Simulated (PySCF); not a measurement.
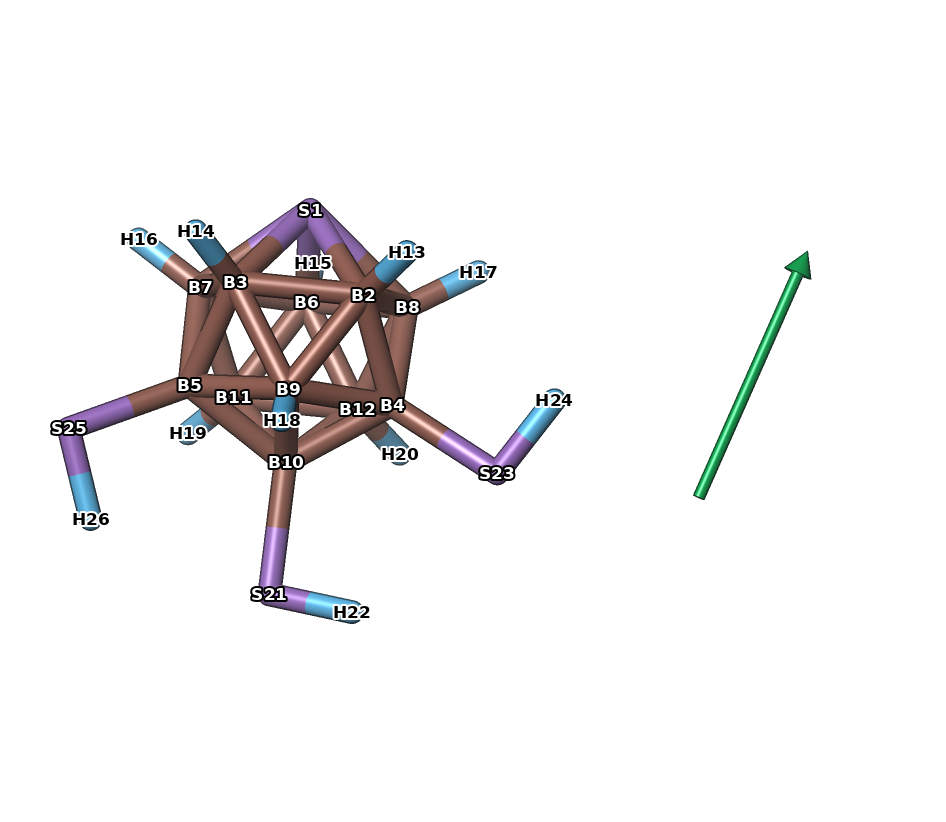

The arrow beside the molecule shows the direction of the dipole moment, from the negative to the positive end (its length means nothing). The geometry was computed by an optimisation with GFN2-xTB. No frequency run is at hand to confirm it as a minimum. Properties computed with KT2/pcSseg-1, gas phase (PySCF 2.14.0).

How large is the dipole moment?

Answer. 4.74 D; it points from the side of S21, H26 to the side of H17 (the outermost atoms at the two ends).

The geometry is semi-empirical. Around B such bond lengths and angles can be off by a tenth of an ångström or more and by several degrees, and values that hang on the shape move with them.

Timing: the KT2/pcSseg-1 NMR shielding run behind this (26 atoms in its input) took 39 s of wall time on one thread of Arm Neoverse V1, with a peak memory of 0.64 GiB. The host was shared, so the time is rough.
